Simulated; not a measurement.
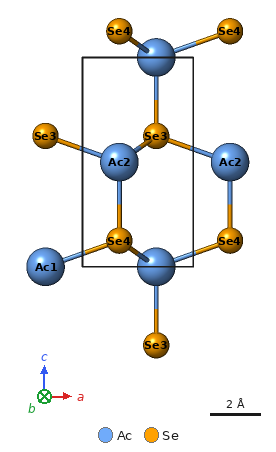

This is the input geometry for a relaxation of crystalline AcSe (built on the wurtzite type) (coarse preliminary run). The picture is a ball-and-stick view of the cell of the calculation, seen along the b axis.

These are results of an electronic-structure code, DFT PBEsol, scalar-relativistic, plane waves, PAW, not measurements.

Input
```yaml
crystal:
  lattice:
    - [5.1616322797, 0.0, 0.0]
    - [-2.5808161399, 4.4701046792, 0.0]
    - [0.0, 0.0, 8.4535619362]
  atoms:
    - { symbol: Ac, position: [0.6666666667, 0.3333333333, 0.0] }
    - { symbol: Ac, position: [0.3333333333, 0.6666666667, 0.5] }
    - { symbol: Se, position: [0.6666666667, 0.3333333333, 0.6252] }
    - { symbol: Se, position: [0.3333333333, 0.6666666667, 0.1252] }
basis:
  ecutwfc: 600
  ecutrho_ratio: 5
kpoints:
  mp_grid: { grid: [4, 4, 2] }
hamiltonian:
  xc: pbesol
scf:
  occupations: { method: gaussian, width: 0.05 }
output:
  forces: true
  stress: true
  eigenvalues: true
relax:
  f_tol: 0.04
  max_steps: 40
  cell: { stress_tol: 0.4, fix: [volume] }
```

Launched with:
```bash
dft run input.yaml --threads 4 --pin off --max-ram 4096MiB --backend cpu --events-out ev --progress --plain --runs-dir out
```

Question: Predict the outcome.

Answer: No atom moves by more than 0.005 Å relative to the cell. The drawn cell changes at constant volume: a = b 5.162 → 5.180 Å (+0.4 %), c 8.454 → 8.394 Å (−0.7 %). Some distances before and after: Ac1–Se3 3.168 → 3.138 Å, Ac1–Se4 3.162 → 3.172 Å. The space group stays P6_3mc (No. 186). After 1 accepted move (2 points after the start) the energy has fallen by 4.9 meV per cell of the calculation. The largest force component goes from 0.072 to 0.0099 eV/Å. The pressure goes from −4.67 to −4.67 GPa. The SCF was repeated once at an unchanged geometry on a basis and grid sized afresh for the cell, which shifted the energy by less than 0.05 meV per cell of the calculation at most.

History of the run:

```csv
step,"E − E(0), meV/atom","largest force component, eV/Å","pressure, GPa",note
0,0.00,0.0716,-4.67,
1,-1.23,0.0100,-4.67,
2,-1.23,0.0099,-4.67,"same geometry, new basis"
```

Final geometry:

```
CELL_PARAMETERS angstrom
5.17988 0.00000 0.00000
-2.58994 4.48591 0.00000
0.00000 0.00000 8.39410
ATOMIC_POSITIONS crystal
Ac 0.66667 0.33333 0.99955
Ac 0.33333 0.66667 0.49955
Se 0.66667 0.33333 0.62565
Se 0.33333 0.66667 0.12565
```

Limits of the set-up: the k-point mesh is coarse for a cell with partly filled bands.

Time and hardware: a run of the PBEsol fixed-volume relaxation behind this (4 atoms in its input) took 19 s of wall time on 4 threads of Arm Neoverse N1, with a peak memory of 0.96 GiB. The host was shared, and the program was a development build.
